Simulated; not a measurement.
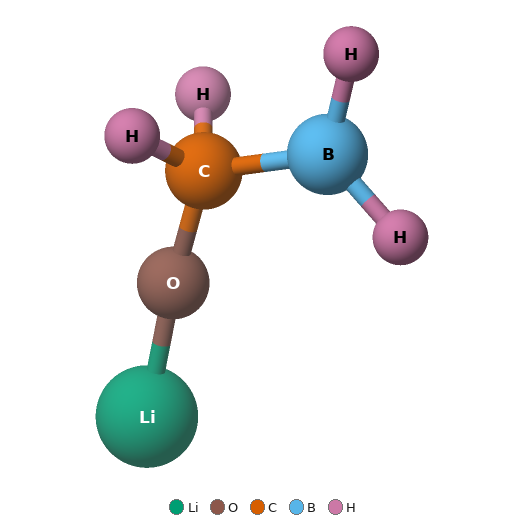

The computed structure is the end point of a PBE0-D4/def2-TZVP optimisation. No frequency run is at hand to confirm it as a minimum. Level of theory: RKS PBE0-D4/def2-TZVPP.

Q: What is the HOMO energy (Kohn–Sham orbital)?

A: −5.53 eV.

Q: Give the HOMO–LUMO gap at this level.

A: 4.52 eV.

Q: Estimate the dispersion correction.

A: −8.8 kJ/mol.

Time and hardware: the PBE0-D4/def2-TZVPP run behind this (8 atoms in its input) took 2.2 s on 2 threads of Arm Neoverse V2. The host was shared, and the program was a development build.
